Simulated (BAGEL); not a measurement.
**[VO4]3− (SMILES [O]=[V-3](=[O])(=[O])=[O]) at HF/3-21G (density fitting with qzvpp-jkfit)**

What is the energy change on altering one bond length of [VO4]3− at HF/3-21G (density fitting with qzvpp-jkfit)? 

The calculation is run with BAGEL 1.2.2.

4 further runs of the same task are left out: 3 that didn't finish, 1 set aside as unsound or not needed.

## 1. The structure to begin with

The species is [VO4]3− (5 atoms), meant as a singlet with charge -3. As SMILES, `[O]=[V-3](=[O])(=[O])=[O]`. The shape comes from GFN2-xTB, which is rough for such elements, and wasn't checked as a minimum.

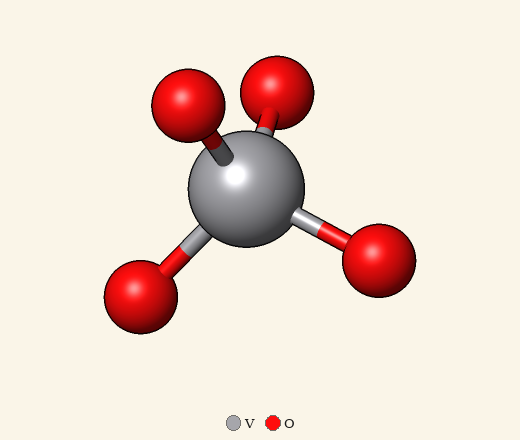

The structure, seen from a chosen angle (vanadium grey, oxygen red).

## 2. A single-point energy at HF/3-21G (density fitting with qzvpp-jkfit)

File job.json:

```json
{ "bagel" : [

{
  "title" : "molecule",
  "basis" : "3-21g",
  "df_basis" : "qzvpp-jkfit",
  "angstrom" : true,
  "geometry" : [
    { "atom" : "V", "xyz" : [      -0.000070,       0.000190,       0.000370 ] },
    { "atom" : "O", "xyz" : [       0.009320,      -0.018190,       1.656200 ] },
    { "atom" : "O", "xyz" : [       1.558300,       0.010580,      -0.562920 ] },
    { "atom" : "O", "xyz" : [      -0.787340,       1.356710,      -0.532760 ] },
    { "atom" : "O", "xyz" : [      -0.780210,      -1.349280,      -0.560890 ] }
  ]
},

{
  "title" : "hf",
  "charge" : -3
},

{
  "title" : "print",
  "file" : "orbitals.molden",
  "orbitals" : true
}

]}
```

Launch:

```
$ BAGEL_NUM_THREADS=1 BAGEL job.json > job.out
```

Output:

```text
* using 1 threads per process

  ===============================================================
  ===============================================================

  *** Geometry ***

  { "atom" : "V", "xyz" : [     -0.000132,      0.000359,      0.000699 ] },
  { "atom" : "O", "xyz" : [      0.017612,     -0.034374,      3.129764 ] },
  { "atom" : "O", "xyz" : [      2.944760,      0.019993,     -1.063765 ] },
  { "atom" : "O", "xyz" : [     -1.487857,      2.563810,     -1.006770 ] },
  { "atom" : "O", "xyz" : [     -1.474383,     -2.549770,     -1.059928 ] },

  Number of auxiliary basis functions:      572

  Since a DF basis is specified, we compute 2- and 3-index integrals:
    o Being stored without compression. Storage requirement is 0.018 GB

  Number of basis functions:       63
  Number of electrons      :       55

    * METHOD: MOLECULE                             0.23

  *** RHF ***

  === Nuclear Repulsion ===
   310.2246823942

      * DIIS with orbital gradients will be used.

  === RHF iteration (3-21g) ===
      0      -1234.54945182          0.05589352           0.07
      1      -1232.48853720          0.13229920           0.07
      2      -1235.47215280          0.01124074           0.07
      3      -1235.51012501          0.00300453           0.07
      4      -1235.51314465          0.00054694           0.08
      5      -1235.51353072          0.00023252           0.08
      6      -1235.51363546          0.00009155           0.08
      7      -1235.51364884          0.00001795           0.08
      8      -1235.51364910          0.00001265           0.08
      9      -1235.51364918          0.00000516           0.08
     10      -1235.51364920          0.00000246           0.08
     11      -1235.51364921          0.00000053           0.08
     12      -1235.51364921          0.00000025           0.08
     13      -1235.51364921          0.00000015           0.08
     14      -1235.51364921          0.00000006           0.08
     15      -1235.51364921          0.00000002           0.08
     16      -1235.51364921          0.00000001           0.08
     17      -1235.51364921          0.00000001           0.08
    * SCF iteration converged.

    * Permanent dipole moment:
           (    0.001747,    -0.001311,    -0.004571) a.u.

    * METHOD: HF                                   1.54

    * METHOD: PRINT                                0.01

  ===============================================================
```

It took 1.9 s on 1 thread of Arm Neoverse V2, shared host; peak memory 0.11 GiB.

## 3. The distorted shape at the same level

File hf.json:

```json
{ "bagel" : [

{
  "title" : "molecule",
  "basis" : "3-21g",
  "df_basis" : "qzvpp-jkfit",
  "angstrom" : true,
  "geometry" : [
    { "atom" : "V", "xyz" : [    0.390014,    0.674949,    0.281010 ] },
    { "atom" : "O", "xyz" : [    0.399404,    0.656569,    1.936840 ] },
    { "atom" : "O", "xyz" : [    1.948384,    0.685339,   -0.282280 ] },
    { "atom" : "O", "xyz" : [   -0.397256,    2.031469,   -0.252120 ] },
    { "atom" : "O", "xyz" : [   -0.780210,   -1.349280,   -0.560890 ] }
  ]
},
{ "title" : "hf", "charge" : -3 },
{ "title" : "print", "file" : "orbitals.molden", "orbitals" : true }

]}
```

Launch:

```
$ BAGEL_NUM_THREADS=1 BAGEL hf.json > hf.out
```

Output:

```text
* using 1 threads per process

  ===============================================================
  ===============================================================

  *** Geometry ***

  { "atom" : "V", "xyz" : [      0.737020,      1.275469,      0.531032 ] },
  { "atom" : "O", "xyz" : [      0.754764,      1.240736,      3.660097 ] },
  { "atom" : "O", "xyz" : [      3.681912,      1.295103,     -0.533432 ] },
  { "atom" : "O", "xyz" : [     -0.750705,      3.838920,     -0.476438 ] },
  { "atom" : "O", "xyz" : [     -1.474383,     -2.549770,     -1.059928 ] },

  Number of auxiliary basis functions:      572

  Since a DF basis is specified, we compute 2- and 3-index integrals:
    o Being stored without compression. Storage requirement is 0.018 GB

  Number of basis functions:       63
  Number of electrons      :       55

    * METHOD: MOLECULE                             0.24

  *** RHF ***

  === Nuclear Repulsion ===
   282.8245509631

      * DIIS with orbital gradients will be used.

  === RHF iteration (3-21g) ===
      0      -1234.10685480          0.06026133           0.08
      1      -1219.31940938          0.20024882           0.08
      2      -1235.12019016          0.02610289           0.08
      3      -1234.26225598          0.05275183           0.08
      4      -1235.38529039          0.00649985           0.08
      5      -1235.40122736          0.00266014           0.08
      6      -1235.40460457          0.00087299           0.09
      7      -1235.40551581          0.00043830           0.08
      8      -1235.40614218          0.00028981           0.09
      9      -1235.40678368          0.00019768           0.08
     10      -1235.40704376          0.00014336           0.08
     11      -1235.40722345          0.00011533           0.08
     12      -1235.40731026          0.00008542           0.08
     13      -1235.40731586          0.00006956           0.08
     14      -1235.40732296          0.00004964           0.08
     15      -1235.40732468          0.00001504           0.07
     16      -1235.40732519          0.00001027           0.08
     17      -1235.40732533          0.00000585           0.09
     18      -1235.40732538          0.00000439           0.08
     19      -1235.40732539          0.00000268           0.09
     20      -1235.40732541          0.00000196           0.08
     21      -1235.40732542          0.00000093           0.08
     22      -1235.40732542          0.00000054           0.08
     23      -1235.40732542          0.00000035           0.08
     24      -1235.40732542          0.00000032           0.08
     25      -1235.40732542          0.00000019           0.08
     26      -1235.40732542          0.00000016           0.08
     27      -1235.40732542          0.00000013           0.08
     28      -1235.40732542          0.00000011           0.08
     29      -1235.40732542          0.00000009           0.08
     30      -1235.40732542          0.00000006           0.08
     31      -1235.40732542          0.00000007           0.08
     32      -1235.40732542          0.00000002           0.08
     33      -1235.40732542          0.00000002           0.08
     34      -1235.40732542          0.00000001           0.08
    * SCF iteration converged.

    * Permanent dipole moment:
           (   -0.824349,    -1.429165,    -0.597282) a.u.

    * METHOD: HF                                   2.99

    * METHOD: PRINT                                0.01

  ===============================================================
```

It took 3.6 s on 1 thread of Arm Neoverse V2, shared host; peak memory 0.11 GiB.

## 4. What came out

At HF/3-21G (density fitting with qzvpp-jkfit):

| quantity | value |
| --- | --- |
| first shape: total energy | -1235.51365 Eh |
| first shape: HOMO energy | 7.06 eV |
| first shape: LUMO energy | 13.52 eV |
| first shape: HOMO–LUMO gap (to an unbound level, set by the basis) | 6.45 eV |
| distorted shape: total energy | -1235.40733 Eh |
| distorted shape: HOMO energy | 8.38 eV |
| distorted shape: LUMO energy | 13.23 eV |
| distorted shape: HOMO–LUMO gap (to an unbound level, set by the basis) | 4.85 eV |
| energy change with the V1–O5 bond stretched from 1.657 to 2.485 Å | 2.893 eV |

In words: With the V1–O5 bond stretched from 1.657 to 2.485 Å the energy rises by 2.89 eV (67 kcal/mol). The first shape isn't relaxed at this level, so the change isn't measured from a minimum. The HOMO (first shape) lies at positive energy, 7.06 eV: the electron is unbound at this level or held by a compact basis; values depend on the basis. The HOMO (distorted shape) lies at positive energy, 8.38 eV: the electron is unbound at this level or held by a compact basis; values depend on the basis.
